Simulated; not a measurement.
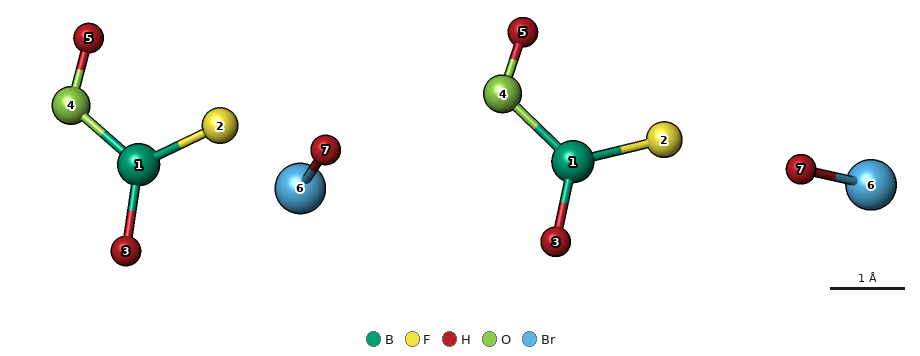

Two geometries of BH3OBrF, drawn at one scale. One is the start of a relaxation, the other its converged end. The picture is a ball-and-stick view, seen at a tilt.

Level of theory: RHF/def2-SVP. Settings: no spin polarisation; force threshold 0.03 eV/Å; at most 50 steps.

Question: Which one is relaxed?

Answer: The right one is the relaxed one. The run was meant to prepare an end point of a later path (reaction) calculation, from a guessed geometry; whether the relaxed structure still is that end point isn't judged here. Over 27 accepted moves (33 points after the start) the energy falls by 0.199 eV. The largest force component goes from 1.6 to 0.024 eV/Å. The line search rejected the trial steps at points 14, 17, 20, 23, 30, 32 of the run, counted from 0. The forces were under the threshold at step 19 (counted from 0), but the run went on from there. The atom that moves furthest after the best rigid fit is Br6 (1.52 Å). By element the largest moves are Br 1.52 Å, F 0.79 Å, O 0.72 Å, H 0.65 Å, B 0.38 Å. Near-neighbour distances that change, for instance: Br6–H7 1.487 → 1.409 Å. Cost: 63 s on 1 thread of AMD EPYC 7R43 64-Core Processor (Zen 3), on a shared host, peak memory 0.19 GiB.

Limits of the set-up: Hartree-Fock leaves out electron correlation.
